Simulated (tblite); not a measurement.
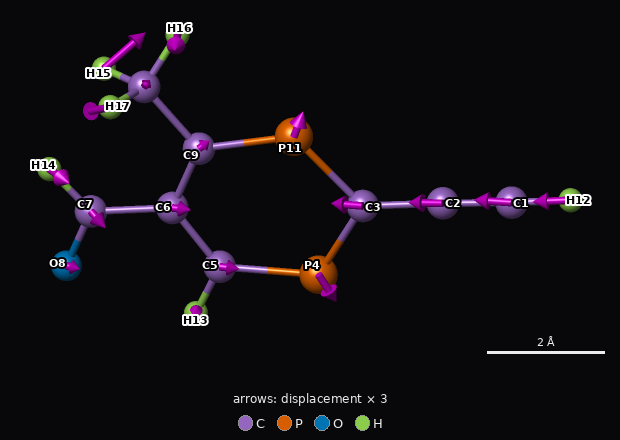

A relaxation of C8H6OP2. The starting structure is drawn; purple arrows show the displacements, 3 times their true length. The two geometries are superimposed by the best rigid fit.

Style: ball-and-stick. Shown at a tilt.

These are results of tblite, GFN2-xTB geometry optimisation, gas phase, not measurements. 

### What did the optimiser do to the structure, and how much energy did it gain?

After 64 geometry steps the energy has fallen by 105.4 kJ/mol. The largest move after the best rigid fit is that of an H atom, 0.32 Å. By element the largest moves are H 0.32 Å, C 0.23 Å, P 0.21 Å, O 0.09 Å. Among the contacts that change: P–P 2.844 → 3.182 Å, C–O 1.257 → 1.205 Å, C–P 1.723 → 1.755 Å, C–H 1.071 → 1.103 Å. Among the angles between lasting bonds that change: P–C–P 109.6° → 130.4°, C–P–C 118.7° → 101.7°, C–P–C 117.8° → 104.7°. The run took 0.62 s on 1 thread of Arm Neoverse V1, with other jobs on the host.
